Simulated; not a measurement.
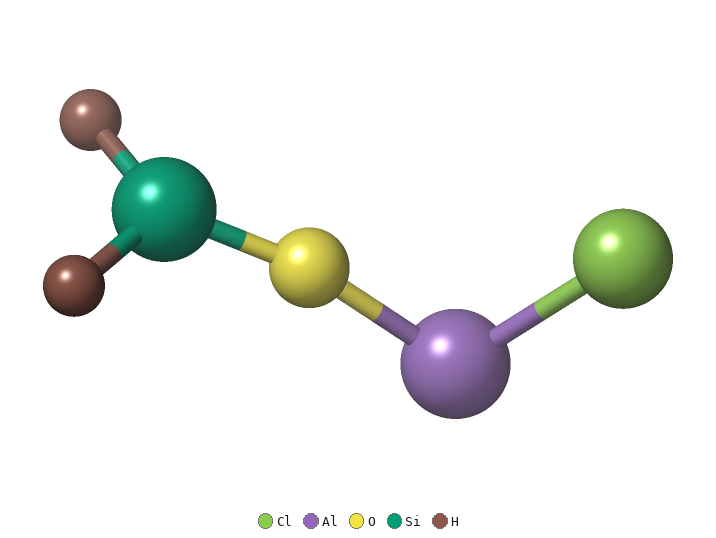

Rendered structure (ball-and-stick style). Every bond is drawn as one stick, whatever its order.

Computed geometry: PBE0-D4/def2-TZVP optimisation. No frequency run is at hand to confirm it as a minimum.

What is the molecular formula?

AlClH₂OSi, 6 atoms: 1 aluminium, 1 chlorine, 2 hydrogen, 1 oxygen and 1 silicon.

Count the bonded pairs by element.

2 Si–H, 1 Al–Cl, 1 Al–O, 1 O–Si. Sticks follow a distance rule.

How many sets of symmetry-equivalent atoms are there?

5: 1 Cl, 1 Al, 1 O, 1 Si, 2 H.

Give the symmetry (Schoenflies symbol).

Cs.

More results for the same structure follow; atom numbers are the same in all pictures, views and colours differ.

## Electronic properties

No frequency run is at hand to confirm it as a minimum. Properties computed with RKS PBE0-D4/def2-TZVPP.

Give the HOMO energy (Kohn–Sham orbital) at this level.

−5.26 eV.

What is the HOMO–LUMO gap?

1.72 eV.

## Dipole moment

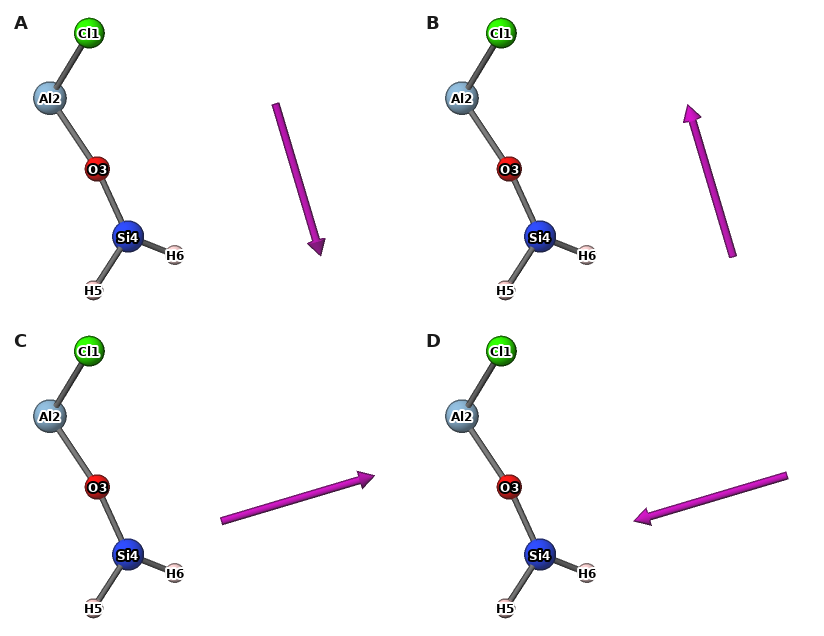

The same molecule four times, each with an arrow. No frequency run is at hand to confirm it as a minimum. Method: RKS PBE0-D4/def2-TZVP.

Which arrow points along the dipole moment, from the negative to the positive end?

A. The dipole moment is 6.00 D; it points from the side of Cl1 to the side of H5, H6 (the outermost atoms at the two ends).

## Charges

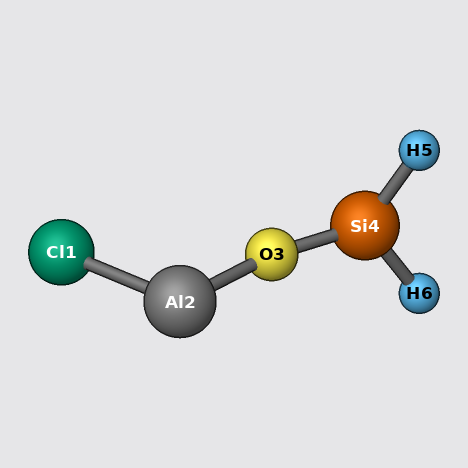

The questions are on Mulliken charges. No frequency run is at hand to confirm it as a minimum. Properties computed with RKS PBE0-D4/def2-TZVP.

List the Mulliken charges.

| atom | value (e) |
| --- | --- |
| Cl1 | −0.33 |
| Al2 | 0.15 |
| O3 | −0.24 |
| Si4 | 0.34 |
| H5 | 0.04 |
| H6 | 0.04 |

Mulliken values depend strongly on the basis set and can even reverse the polarity of a bond.

Wall-clock times with 6 atoms in the input: PBE0-D4/def2-TZVPP, 3 s; PBE0-D4/def2-TZVP, 39 s. They ran on 2 threads of Arm Neoverse V2. Launch command: `dft run in.yaml --threads 2 --pin off --events-out ev --progress --plain --max-ram 4352MiB`. Each time covers all that its run computed. The hosts were shared, and the program was a development build.
